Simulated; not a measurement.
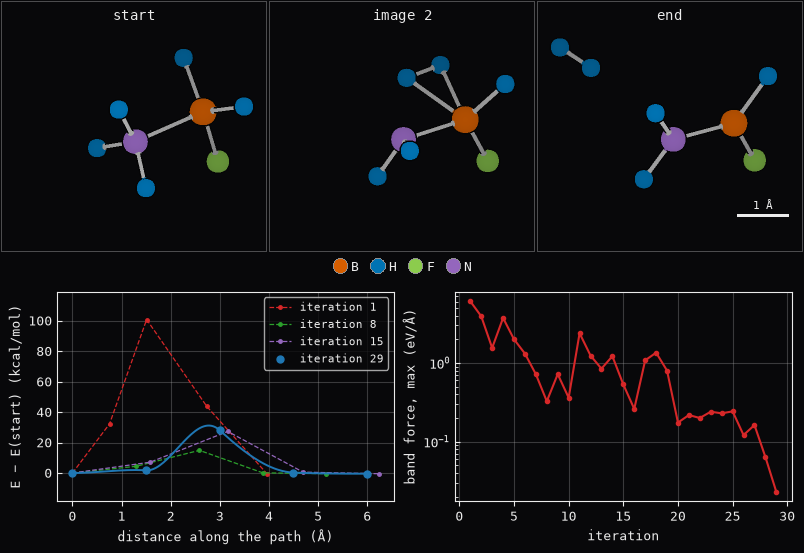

NEB run on BNH5F. Images are numbered from 0 (start) to 4 (end). The plot follows the band through its iterations. Style: ball-and-stick. Shown from a free direction.

The calculation used RKS LDA/6-31G*.

The input:
```yaml
crystal:
  periodic: [false, false, false]
  atoms:
    - { symbol: B, position_ang: [0.032975, -0.117271, 0.158328] }
    - { symbol: H, position_ang: [0.227291, 0.620598, 1.122645] }
    - { symbol: H, position_ang: [0.95242, -0.150842, -0.657723] }
    - { symbol: F, position_ang: [-1.236715, -0.043763, -0.390772] }
    - { symbol: "N", position_ang: [0.060428, -1.618917, 0.819454] }
    - { symbol: H, position_ang: [-0.121227, -2.325366, 0.089323] }
    - { symbol: H, position_ang: [0.969883, -1.821711, 1.260102] }
    - { symbol: H, position_ang: [-0.681854, -1.706327, 1.531043] }
basis:
  gaussian: { orbitals: "6-31G*" }
hamiltonian:
  xc: lda
neb:
  order_check: false
  images: 3
  f_tol: 0.05
  max_iterations: 60
  climbing: false
  final_atoms:
    - { symbol: B, position_ang: [0.09702721, -0.586272, -0.70114846] }
    - { symbol: H, position_ang: [-0.30274424, -0.23733591, 3.07590984] }
    - { symbol: H, position_ang: [1.05139015, 0.10495719, -0.97206621] }
    - { symbol: F, position_ang: [-1.0600943, -0.38354155, -1.33043755] }
    - { symbol: "N", position_ang: [0.1858868, -1.59339348, 0.25966285] }
    - { symbol: H, position_ang: [-0.60026418, -2.20047983, 0.49926333] }
    - { symbol: H, position_ang: [1.05065953, -1.8011783, 0.75673978] }
    - { symbol: H, position_ang: [-0.21865996, -0.46635512, 2.34447643] }
  initial_path:
    images:
      - { positions_ang: [[0.032975, -0.117271, 0.158328], [0.227291, 0.620598, 1.122645], [0.95242, -0.150842, -0.657723], [-1.236715, -0.043763, -0.390772], [0.060428, -1.618917, 0.819454], [-0.121227, -2.325366, 0.089323], [0.969883, -1.821711, 1.260102], [-0.681854, -1.706327, 1.531043]] }
      - { positions_ang: [[-0.01644345, -0.06493423, 0.07178878], [0.09927385, 0.31857627, 1.32358557], [0.95026832, -0.05647146, -0.64658041], [-1.22958325, -0.06868117, -0.51820408], [0.09583181, -1.6831362, 0.70818951], [-0.23709318, -2.43515349, 0.09169027], [0.84918119, -1.88275138, 1.35527556], [-0.30823429, -1.29104733, 1.54665482]] }
      - { positions_ang: [[-0.06586191, -0.01259747, -0.01475044], [-0.02874329, 0.01655454, 1.52452614], [0.94811665, 0.03789908, -0.63543783], [-1.22245151, -0.09359934, -0.64563617], [0.13123563, -1.7473554, 0.59692501], [-0.35295936, -2.54494099, 0.09405754], [0.72847938, -1.94379177, 1.45044911], [0.06538541, -0.87576766, 1.56226663]] }
      - { positions_ang: [[0.01558265, -0.29943473, -0.35794945], [-0.16574377, -0.11039068, 2.30021799], [0.9997534, 0.07142814, -0.80375202], [-1.14127291, -0.23857044, -0.98803686], [0.15856122, -1.67037444, 0.42829393], [-0.47661177, -2.37271041, 0.29666043], [0.88956945, -1.87248504, 1.10359445], [-0.07663727, -0.67106139, 1.95337153]] }
      - { positions_ang: [[0.09702721, -0.586272, -0.70114846], [-0.30274424, -0.23733591, 3.07590984], [1.05139015, 0.10495719, -0.97206621], [-1.0600943, -0.38354155, -1.33043755], [0.1858868, -1.59339348, 0.25966285], [-0.60026418, -2.20047983, 0.49926333], [1.05065953, -1.8011783, 0.75673978], [-0.21865996, -0.46635512, 2.34447643]] }
```

Launched with:
```bash
dft run input.yaml --threads 1 --pin off --max-ram 2048MiB --backend cpu --events-out ev --progress --plain --runs-dir out
```

> Did the band converge, and can the barrier be trusted?

The run is converged, with reservations. The band converged in 29 iterations. The largest component of the band force went from 6.1 to 0.023 eV/Å. No image climbed, so unless symmetry puts the highest image on the saddle point, the true maximum along this path can be higher. So few images resolve the path coarsely. The first iteration put the highest image at 100.8 kcal/mol. Forward barrier 28.0 kcal/mol, backward barrier 28.5 kcal/mol, with image 2 at the top; the reaction energy is −0.5 kcal/mol.

The run took 66 s on 1 thread of Arm Neoverse V1, with other jobs on the host, peak memory 0.097 GiB.
